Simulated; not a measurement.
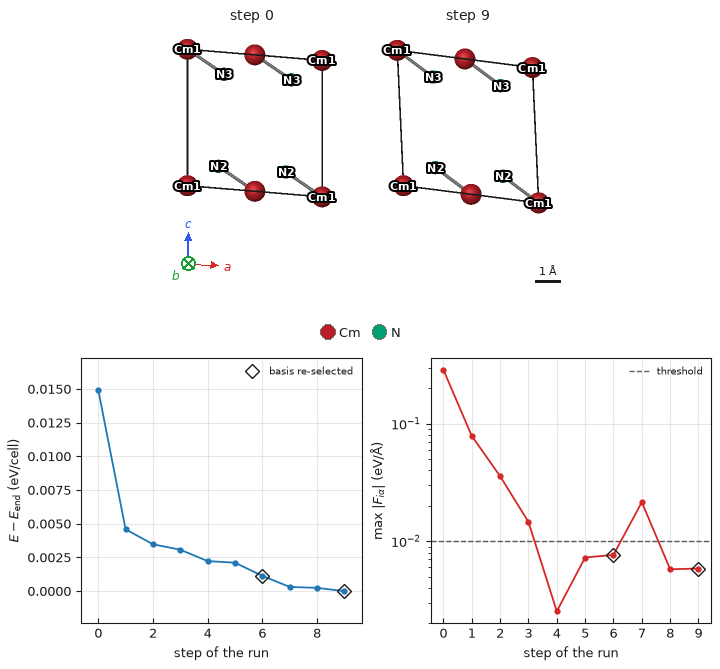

First and last geometry of a relaxation of a crystal of CmN2 (built on the AuTe2 type) (coarse preliminary run), with the history of the run. Style: ball-and-stick. Shown: the conventional cell (2 times the calculation's cell), along the b axis. Lengths and directions refer to the drawn axes.

Case: volume 19.238 Å^3/atom.

Theory: DFT PBEsol, scalar-relativistic, plane waves, PAW.

The input:
```yaml
crystal:
  lattice:
    - [2.7660126773, -1.8702986495, -0.1218578735]
    - [2.7660126773, 1.8702986495, -0.1218578735]
    - [-0.217264718, 0.0, 5.5876018463]
  atoms:
    - { symbol: Cm, position: [0.0, 0.0, 0.0], spin: 4.06 }
    - { symbol: "N", position: [0.7292335302, 0.7292335302, 0.1607191034] }
    - { symbol: "N", position: [0.2707664698, 0.2707664698, 0.8392808966] }
basis:
  ecutwfc: 420
  ecutrho_ratio: 4
kpoints:
  mp_grid: { grid: [6, 6, 4] }
hamiltonian:
  xc: pbesol
scf:
  occupations: { method: gaussian, width: 0.05 }
output:
  forces: true
  stress: true
  eigenvalues: true
  populations: true
magnetization:
  spin_polarized: true
relax:
  f_tol: 0.01
  max_steps: 40
  cell: { stress_tol: 0.1, fix: [volume] }
```

**Read the history and describe the run.**

It converged. Over 7 accepted moves (9 points after the start) the energy falls by 14.9 meV per cell of the calculation. The largest force component goes from 0.29 to 0.0058 eV/Å. Pressure: 2.32 GPa at the start and −0.47 GPa at the end. The SCF was repeated twice at an unchanged geometry on a basis and grid sized afresh for the cell, which shifted the energy by 1.0 meV per cell of the calculation at most. The largest moves relative to the cell, 0.081 Å, are those of N2 and N3. N3 goes along [−3 0 −1]. Cm stays in place. The drawn cell changes at constant volume: a 5.537 → 5.584 Å (+0.8 %), b 3.741 → 3.777 Å (+1.0 %), c 5.592 → 5.555 Å (−0.7 %), β 94.7° → 99.9°. Among the contacts that change: Cm1–Cm1 3.341 → 3.371 Å, Cm1–N2 2.393 → 2.414 Å, Cm1–N2 (another image) 1.811 → 1.826 Å. The space group stays C2/m (No. 12). The run may lie on a higher electronic state than the lowest, so the end point isn't shown to be the ground-state structure. The run took roughly 2.2 core-minutes on a shared host.
